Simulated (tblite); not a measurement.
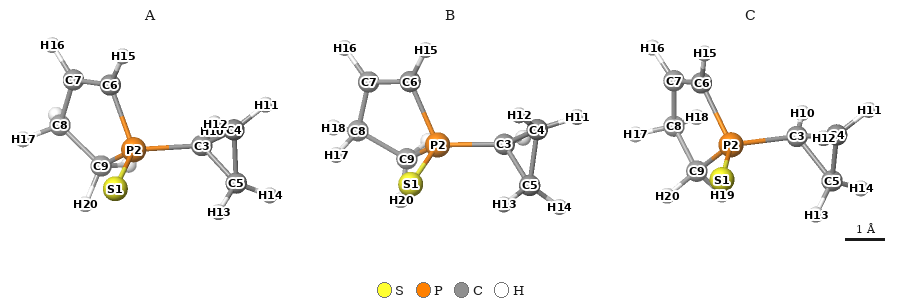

3 geometries from one relaxation of C7H11PS, in shuffled order. A ball-and-stick model, seen at a tilt.

Level of theory: GFN2-xTB geometry optimisation, gas phase (tblite 0.8.0). 

**Order the frames from highest to lowest energy.**

B, A, C. They are steps 0, 56, 122, at +2.188 eV, +0.026 eV relative to the last. Over 122 geometry steps the energy falls by 2.188 eV. The atom that moves furthest after the best rigid fit is H18 (1.74 Å). By element the largest moves are H 1.74 Å, S 1.08 Å, C 0.77 Å, P 0.53 Å. Among the contacts that change: S1–P2 1.706 → 1.936 Å, P2–C3 1.758 → 1.829 Å, C7–C8 1.454 → 1.499 Å, C8–H17 1.128 → 1.092 Å. Bond angles that change, for instance: P2–C9–C8 96.1° → 107.0°, S1–P2–C9 106.8° → 116.9°, C3–P2–C6 113.0° → 105.4°. Among other motions, torsion angles change about C8–C9 by about 65°, P2–C9 by about 60°, C7–C8 by about 50°. Cost: 1.1 s on 1 thread of Arm Neoverse V1, on a shared host.
